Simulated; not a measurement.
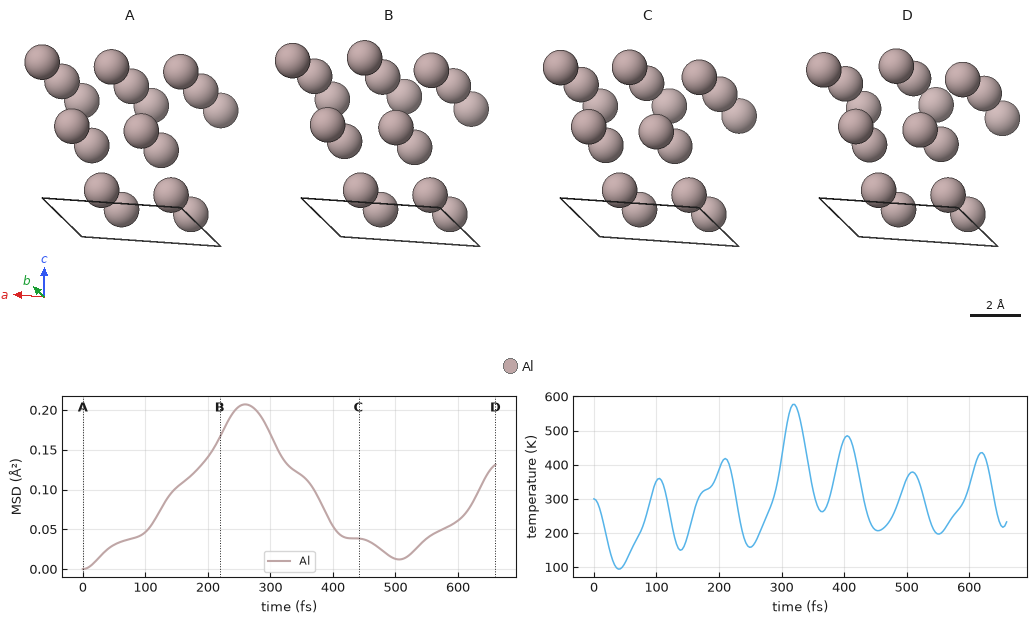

A Born-Oppenheimer molecular dynamics run of a slab of Al(111) (12 atoms in the cell), 660 fs long. Frames (A at 0 fs, B at 219 fs, C at 441 fs, D at 660 fs) and the history of the run. The picture is a spheres-only view of the simulation cell, with the vacuum cut short, seen from a free direction.

Theory: DFT PBE-D3(BJ), scalar-relativistic, plane waves, PAW. Run with plane-wave cutoff 420 eV; k-point mesh 3 × 3 × 1; Fermi-Dirac smearing 0.15 eV; 4 atoms held fixed; Nosé-Hoover thermostat (NVT); set temperature 300 K; time step 3 fs; thermostat time 50.0 fs.

Q: What happens in this trajectory?

A: The mean temperature in the second half is 316 K (standard deviation 86 K). The potential energy in the second half lies on average 27.0 meV per atom above the first frame. In the second half of the run the atoms are, in the root-mean-square, this far from where they began (common drift taken out): Al 0.24 Å. That is small against the typical shortest distance between atoms in the first frame, about 2.9 Å: the atoms vibrate about their sites and the arrangement holds. The conserved quantity stays between 0 and 0.14 meV per atom of its start. A straight-line fit has a slope that amounts to +0.025 meV per atom over 660 fs (under 0.1 % of the mean kinetic energy), and the ripple about it is 0.3 % of the kinetic energy's fluctuation. With a drift under 2 % and a ripple under 7 %, the integration is accurate.

Cost: 15 min on 1 thread of Arm Neoverse V1, with other jobs on the host, peak memory 0.54 GiB.
